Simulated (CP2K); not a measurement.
# C2H5Br (bromoethane): GFN2-xTB

Aim: the vertical ionisation energy of C2H5Br (bromoethane) at GFN2-xTB, from 2 runs. 

The calculation is run with CP2K 2026.2.

7 further runs of the same task are left out: 2 that didn't finish, 5 set aside as unsound or not needed.

## 1. The molecule

C2H5Br has 8 atoms, charge 0, and is taken as a singlet. As SMILES, `CCBr`. The coordinates come from a PBE0-D4/def2-TZVP relaxation.

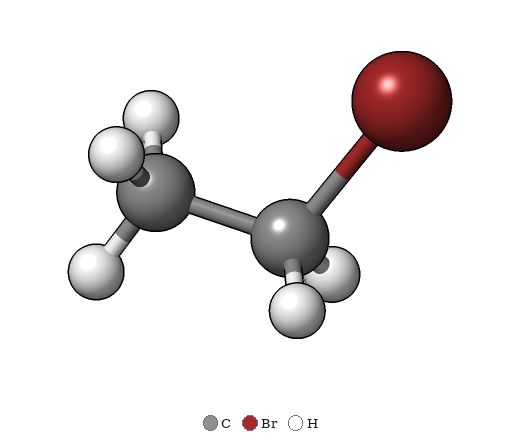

Viewed from a chosen angle; carbon grey, bromine red, hydrogen white.

## 2. The energy at GFN2-xTB

molecule.xyz reads:

```xyz
8

C     -0.429100     0.590100    -0.328800
C      0.243000    -0.639200     0.222500
Br     1.994500    -0.223400     0.972400
H     -1.406200     0.316400    -0.739300
H      0.162900     1.040400    -1.126700
H     -0.582800     1.339300     0.449000
H      0.428800    -1.390300    -0.542500
H     -0.318900    -1.090600     1.037600
```

molecule.inp reads:

```
&GLOBAL
  PROJECT molecule
  RUN_TYPE ENERGY
  PRINT_LEVEL MEDIUM
&END
&FORCE_EVAL
  METHOD Quickstep
  &DFT
    &QS
      METHOD XTB
      EPS_DEFAULT 1.0E-10
      &XTB
        GFN_TYPE TBLITE
        &TBLITE
          METHOD GFN2
        &END
        CHECK_ATOMIC_CHARGES F
      &END
    &END
    &POISSON
      PERIODIC NONE
      POISSON_SOLVER ANALYTIC
    &END
    &SCF
      SCF_GUESS ATOMIC
      EPS_SCF 1.0E-06
      MAX_SCF 150
      ADDED_MOS 2
      &DIAGONALIZATION
        ALGORITHM STANDARD
      &END
      &MIXING
        METHOD DIRECT_P_MIXING
        ALPHA 0.4
      &END
      &SMEAR ON
        METHOD FERMI_DIRAC
        ELECTRONIC_TEMPERATURE [K] 300
      &END
    &END
    &PRINT
      &MOMENTS
        PERIODIC F
        REFERENCE COM
        MAX_MOMENT 1
      &END
      &MO ON
        ENERGIES T
        OCCUPATION_NUMBERS T
        NDIGITS 6
        &EACH
          QS_SCF 0
        &END
        ADD_LAST NUMERIC
      &END
      &HIRSHFELD OFF
      &END
    &END
  &END
  &SUBSYS
    &CELL
      ABC 13.4 12.7 12.2
      PERIODIC NONE
    &END
    &TOPOLOGY
      COORD_FILE_NAME molecule.xyz
      COORD_FILE_FORMAT XYZ
      &CENTER_COORDINATES
      &END
    &END
  &END
&END
```

Run with:

```
$ OMP_NUM_THREADS=1 cp2k.psmp molecule.inp > molecule.out
```

The log of the run:

```text
CP2K| version string:                                       CP2K version 2026.2
[...]
 GLOBAL| Method name                                                        CP2K
[...]
 GLOBAL| Run type                                                         ENERGY
[...]
                             - Atoms:                                          8
[...]
                             - Spherical basis functions:                     22
[...]
 Number of electrons:                                                         20
[...]
  *** SCF run converged in    14 steps ***
[...]
  Fermi energy:                                                -0.24689997569336
[...]
 TB_DIPOLE| Moment [Debye]         -2.01677871      -0.13282185      -0.92915419
 TB_DIPOLE| Derivative [a.u.]       0.00000000       0.00000000       0.00000000
[...]
 ENERGY| Total FORCE_EVAL ( QS ) energy [hartree]            -10.911427462072540
[...]
```

It took 0.28 s on 1 thread of Arm Neoverse V1, shared host.

## 3. The doublet cation, same level

molecule.xyz is that of step 2.

qs.inp reads:

```
&GLOBAL
 PROJECT qs
 RUN_TYPE ENERGY
 PRINT_LEVEL MEDIUM
&END GLOBAL
&FORCE_EVAL
 METHOD Quickstep
 &DFT
  CHARGE 1
  MULTIPLICITY 2
  UKS T
  &QS
   METHOD XTB
   EPS_DEFAULT 1.0E-10
   &XTB
    GFN_TYPE TBLITE
    &TBLITE
     METHOD GFN2
    &END TBLITE
    CHECK_ATOMIC_CHARGES F
   &END XTB
  &END QS
  # cluster boundary conditions
  &POISSON
   PERIODIC NONE
   POISSON_SOLVER ANALYTIC
  &END POISSON
  # self-consistent field
  &SCF
   SCF_GUESS ATOMIC
   EPS_SCF 1.0E-06
   MAX_SCF 150
   ADDED_MOS 2
   &DIAGONALIZATION
    ALGORITHM STANDARD
   &END DIAGONALIZATION
   &MIXING
    METHOD DIRECT_P_MIXING
    ALPHA 0.4
   &END MIXING
   &SMEAR ON
    METHOD FERMI_DIRAC
    ELECTRONIC_TEMPERATURE [K] 300
    FIXED_MAGNETIC_MOMENT 1.0
   &END SMEAR
  &END SCF
  &PRINT
   &MOMENTS
    PERIODIC F
    REFERENCE COM
    MAX_MOMENT 1
   &END MOMENTS
   &MO ON
    ENERGIES T
    OCCUPATION_NUMBERS T
    NDIGITS 6
    &EACH
     QS_SCF 0
    &END EACH
    ADD_LAST NUMERIC
   &END MO
   &HIRSHFELD OFF
   &END HIRSHFELD
  &END PRINT
 &END DFT
 &SUBSYS
  # box in angstrom
  &CELL
   ABC 13.4 12.7 12.2
   PERIODIC NONE
  &END CELL
  &TOPOLOGY
   COORD_FILE_NAME molecule.xyz
   COORD_FILE_FORMAT XYZ
   &CENTER_COORDINATES
   &END CENTER_COORDINATES
  &END TOPOLOGY
 &END SUBSYS
&END FORCE_EVAL
```

Run with:

```
$ OMP_NUM_THREADS=1 cp2k.psmp qs.inp > qs.out
```

The log of the run:

```text
CP2K| version string:                                       CP2K version 2026.2
[...]
 GLOBAL| Method name                                                        CP2K
[...]
 GLOBAL| Run type                                                         ENERGY
[...]
                             - Atoms:                                          8
[...]
                             - Spherical basis functions:                     22
[...]
 Number of electrons:                                                         10
[...]
  *** SCF run converged in    22 steps ***
[...]
  Fermi energy:                                                -0.57902383716802
[...]
 TB_DIPOLE| Moment [Debye]         -5.38646911      -0.12269204      -2.52563645
 TB_DIPOLE| Derivative [a.u.]       0.00000000       0.00000000       0.00000000
[...]
 ENERGY| Total FORCE_EVAL ( QS ) energy [hartree]            -10.372486379047366
[...]
```

Wall time 0.32 s (1 thread of Arm Neoverse V1, shared host).

## 4. Outcome

At GFN2-xTB:

```
                                                 quantity         value
                             singlet C2H5Br: total energy  -10.91143 Eh
singlet C2H5Br: dipole moment (from atomic charges alone)        2.22 D
                              singlet C2H5Br: HOMO energy     -11.00 eV
                              singlet C2H5Br: LUMO energy      -5.82 eV
                            singlet C2H5Br: HOMO–LUMO gap       5.18 eV
                             doublet cation: total energy  -10.37249 Eh
       doublet cation: HOMO energy (highest over α and β)     -18.08 eV
        doublet cation: LUMO energy (lowest over α and β)     -18.00 eV
       vertical ionisation energy (to the doublet cation)     14.665 eV
```

**Reading.** The vertical ionisation energy comes to 14.67 eV (1415 kJ/mol). No empirical shift is applied, and without it xTB methods put this difference several eV too high. The dipole (singlet C2H5Br) comes from point charges on the atoms alone, without atomic dipoles, so it is partial.
